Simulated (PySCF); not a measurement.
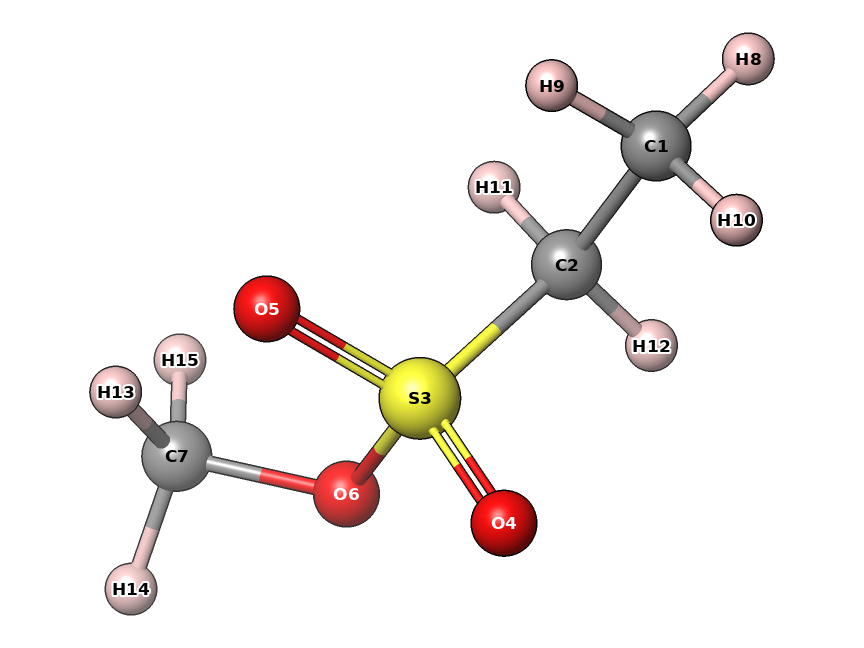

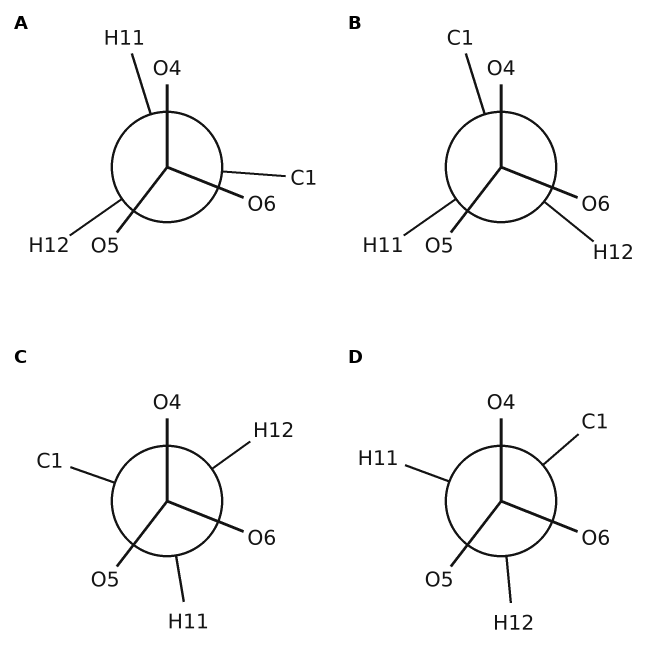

Depth is shown by fading: the farther an atom, the more it takes the colour of the background. Bonds that would overlap in a projection are set slightly apart. Geometry: a distorted geometry made from a computed GFN2-xTB structure, not a minimum.

### Which Newman projection shows the view along S3–C2, with S3 in front?

C. The torsion angle O6–S3–C2–C1 is 178°, antiperiplanar (anti).

Time and hardware: the PBE0/pcSseg-1 NMR shielding run behind this (15 atoms in its input) took 20 s of wall time on one thread (processor not recorded).
